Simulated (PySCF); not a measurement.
## NMR shielding calculation, with input and output: C$_{8}$H$_{20}$O$_{4}$Si

C$_{8}$H$_{20}$O$_{4}$Si, SMILES CCO[Si](OCC)(OCC)OCC, computed with GIAO B97-2/6-31G* NMR shielding, non-relativistic, gas phase (PySCF 2.14.0).

The geometry comes from this level: GFN1-xTB. Figures and captions count atoms from 1; the log counts them from 0 in places.

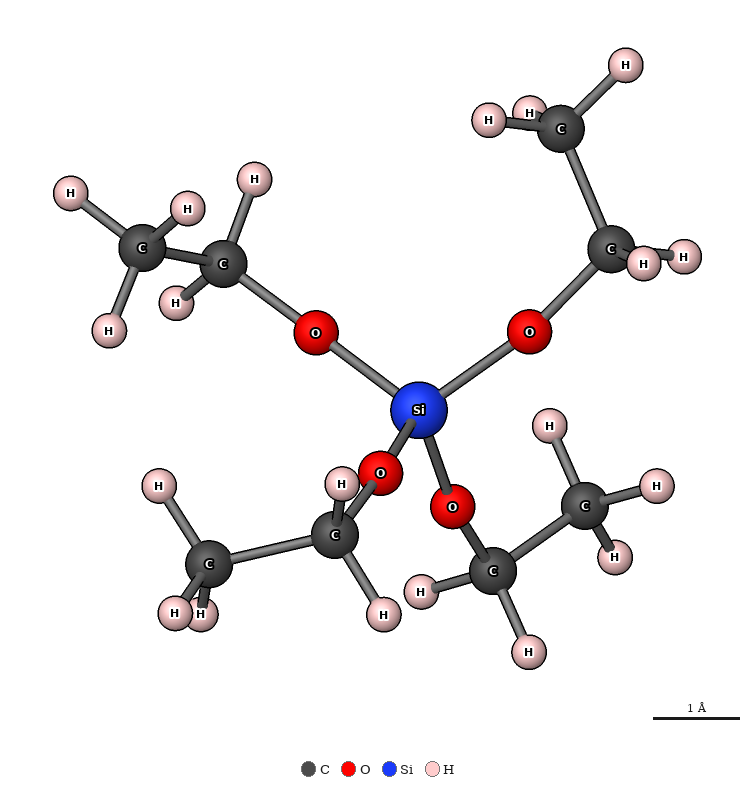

Figure 1. The input geometry (ball-and-stick view, seen at a tilt). Bond lengths as drawn: C–C 1.53 Å, C–H 1.09 to 1.10 Å, C–O 1.39 Å and O–Si 1.61 to 1.62 Å.

The input
```
{"job": {"xc": "B97-2", "basis": "6-31G*", "kind": "nmr", "pop": false}, "charge": 0, "multiplicity": 1}
C     -0.228041    -3.582843     0.044816
C     -0.148667    -2.764822    -1.243824
O     -0.008699    -1.407067    -0.965404
Si     0.064499     0.099053    -0.389008
O     -1.333508     0.836934    -0.708111
C     -2.461355     1.634101    -0.893181
C     -2.512785     2.761249     0.137758
O      0.357272     0.079914     1.199958
C      0.440785     0.054917     2.590097
C     -0.921391     0.328443     3.227101
O      1.251292     0.900408    -1.132616
C      2.426901     1.351644    -1.729942
C      3.382293     0.191818    -2.009422
H      0.679548    -3.442567     0.631852
H     -0.340386    -4.641142    -0.191203
H     -1.081255    -3.257439     0.639893
H     -1.061703    -2.929794    -1.838725
H      0.711174    -3.107947    -1.842233
H     -2.447539     2.067558    -1.906331
H     -3.368657     1.014935    -0.802775
H     -2.560056     2.345758     1.144365
H     -3.392873     3.381702    -0.031913
H     -1.618809     3.379414     0.058415
H      1.162710     0.814833     2.931286
H      0.806002    -0.931118     2.921789
H     -1.283656     1.311499     2.926384
H     -0.837776     0.297905     4.313536
H     -1.641978    -0.422158     2.902824
H      2.921656     2.080904    -1.067943
H      2.185709     1.863265    -2.675947
H      2.910798    -0.527626    -2.678736
H      3.635567    -0.314138    -1.077807
H      4.295988     0.564229    -2.473038
```

The first line tells a small driver script what to run in PySCF; the rest is the geometry in Å.

Run on 1 CPU thread, shared host.

Command:
```bash
OMP_NUM_THREADS=1 python <driver script> task.json out
```

What the program printed
```
coarse grid: 27056 points
cycle   1  E = -906.9754859021  dE =  1.566e+00  |g| = 1.250e+00  |ddm| = 4.971e+00
cycle   2  E = -906.7190352386  dE =  2.565e-01  |g| = 1.702e+00  |ddm| = 2.588e+00
cycle   3  E = -907.2772090567  dE = -5.582e-01  |g| = 1.144e-01  |ddm| = 1.666e+00
cycle   4  E = -907.2796636997  dE = -2.455e-03  |g| = 4.905e-02  |ddm| = 1.350e-01
cycle   5  E = -907.2802659572  dE = -6.023e-04  |g| = 4.940e-03  |ddm| = 4.455e-02
cycle   6  E = -907.2802709629  dE = -5.006e-06  |g| = 1.206e-03  |ddm| = 5.464e-03
final grid: 253864 points
cycle   7  E = -907.1629974999  dE = -6.099e-05  |g| = 9.200e-03  |ddm| = 2.620e-02
cycle   8  E = -907.1629838713  dE =  1.363e-05  |g| = 1.262e-02  |ddm| = 1.571e-02
cycle   9  E = -907.1630149967  dE = -3.113e-05  |g| = 7.076e-04  |ddm| = 9.209e-03
cycle  10  E = -907.1630151109  dE = -1.142e-07  |g| = 2.138e-04  |ddm| = 9.093e-04
cycle  11  E = -907.1630151188  dE = -7.927e-09  |g| = 8.297e-05  |ddm| = 2.136e-04
cycle  12  E = -907.1630151202  dE = -1.338e-09  |g| = 2.421e-05  |ddm| = 9.327e-05
cycle  13  E = -907.1630151203  dE = -1.155e-10  |g| = 4.611e-06  |ddm| = 2.118e-05
```

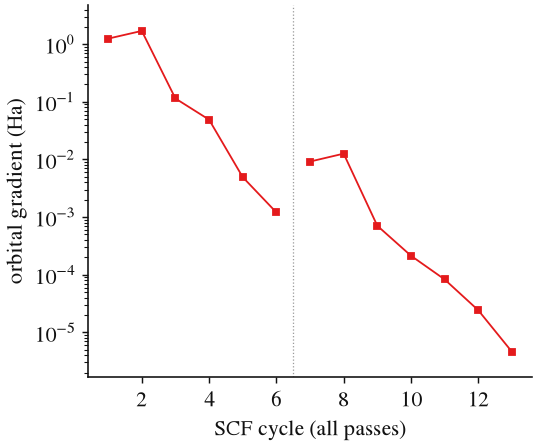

Figure 2. Convergence of the self-consistent field: orbital gradient against the SCF cycle. The dotted line marks the change from a coarse to the final integration grid. The first 6 cycles use a coarse grid, the final grid takes over at cycle 7, and the field converges after 13 cycles in all.

```
converged SCF energy = -907.1630151203

GIAO shielding tensors (ppm)
atom      isotropic    diamagn.    paramagn.     s11        s22        s33       span
  0 C      173.332     250.397     -77.066    156.165    171.988    191.843     35.678
  1 C      132.562     236.383    -103.821    103.490    117.959    176.237     72.747
  2 O      296.221     402.756    -106.535    282.715    294.862    311.086     28.370
  3 Si     545.986     886.640    -340.654    541.371    546.181    550.406      9.034
  4 O      297.550     402.897    -105.348    283.750    294.488    314.411     30.662
  5 C      131.937     236.169    -104.232    102.186    117.123    176.503     74.318
  6 C      173.333     250.338     -77.006    156.127    172.483    191.388     35.262
  7 O      296.190     403.515    -107.325    282.698    292.412    313.460     30.763
  8 C      132.203     238.236    -106.032    102.437    118.154    176.019     73.582
  9 C      173.305     250.716     -77.411    156.690    172.159    191.067     34.377
 10 O      296.617     402.455    -105.838    281.077    297.069    311.706     30.630
 11 C      132.138     235.560    -103.422    102.933    116.941    176.541     73.608
 12 C      173.369     249.674     -76.305    155.770    172.315    192.022     36.253
 13 H       30.952      31.770      -0.818     27.909     30.505     34.443      6.534
 14 H       31.579      29.593       1.986     27.752     28.629     38.357     10.605
 15 H       30.980      31.954      -0.973     27.559     30.798     34.584      7.025
 16 H       27.983      29.486      -1.504     22.663     27.633     33.651     10.988
 17 H       28.025      29.473      -1.448     22.425     28.173     33.478     11.053
 18 H       27.942      29.279      -1.337     22.392     27.748     33.686     11.293
 19 H       27.971      29.765      -1.794     22.649     27.790     33.474     10.825
 20 H       30.874      31.657      -0.784     26.740     30.944     34.937      8.197
 21 H       31.622      29.261       2.361     27.857     28.649     38.361     10.504
 22 H       30.966      31.340      -0.374     27.830     30.444     34.625      6.795
 23 H       27.940      30.296      -2.356     22.538     27.811     33.470     10.932
 24 H       27.958      30.613      -2.656     22.624     28.052     33.197     10.574
 25 H       30.827      31.829      -1.003     26.875     30.642     34.962      8.087
 26 H       31.585      29.711       1.875     27.828     28.668     38.261     10.433
 27 H       30.981      32.071      -1.090     28.074     30.463     34.407      6.333
 28 H       27.986      29.614      -1.628     22.522     27.870     33.565     11.044
 29 H       28.005      29.087      -1.082     22.451     27.864     33.700     11.249
 30 H       30.915      30.855       0.060     27.411     30.696     34.639      7.228
 31 H       31.001      31.341      -0.341     27.669     30.856     34.477      6.808
 32 H       31.620      29.054       2.565     27.772     28.664     38.423     10.652
```

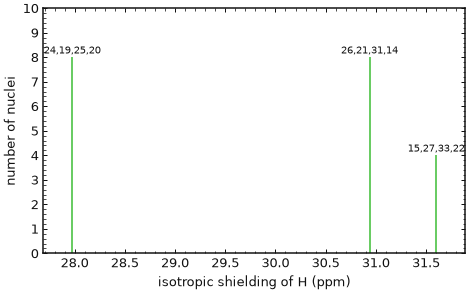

Figure 3. Isotropic shieldings of the hydrogen nuclei in this fixed geometry, labelled by atom number; shielding grows to the right, so chemical shift grows to the left. The least shielded is H24 (27.9 ppm), the most shielded H22 (31.6 ppm).

Results in brief

```tsv
quantity	value
outcome	converged
total energy	−907.163015 hartree
HOMO	−6.72 eV
LUMO	2.41 eV
dipole moment	0.56 D
isotropic shielding, C	131.9 to 173.4 ppm
isotropic shielding, O	296.2 to 297.5 ppm
isotropic shielding, Si	546.0 ppm
isotropic shielding, H	27.9 to 31.6 ppm
wall time	53 s
peak memory	1.3 GiB
```

Hardware: one thread of Intel Xeon 6975P-C. The machine was shared with other jobs.
